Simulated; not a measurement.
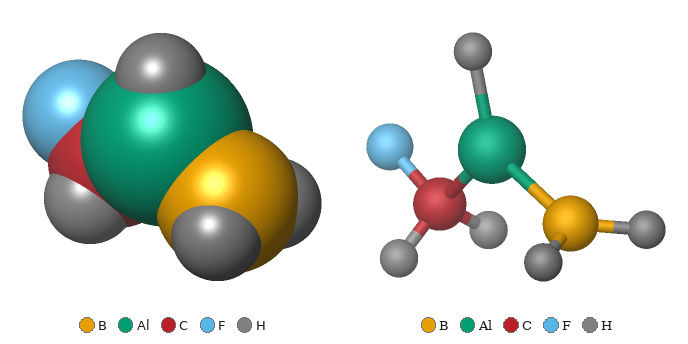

Source: calculation with the program.

Both panels show the same species.

What does the picture show?

It has 9 atoms: 1 carbon, 5 hydrogen, 1 aluminium, 1 boron and 1 fluorine (CH5AlBF). This geometry has Cs symmetry. Coordination: 1 B trigonal planar; 1 Al trigonal planar; 1 C tetrahedral.

Timing: a run of the PBE0-D4/def2-TZVP calculation behind this (9 atoms in its input) took 20 s of wall time on 2 threads of Arm Neoverse V2. The host was shared, and the program was a development build.
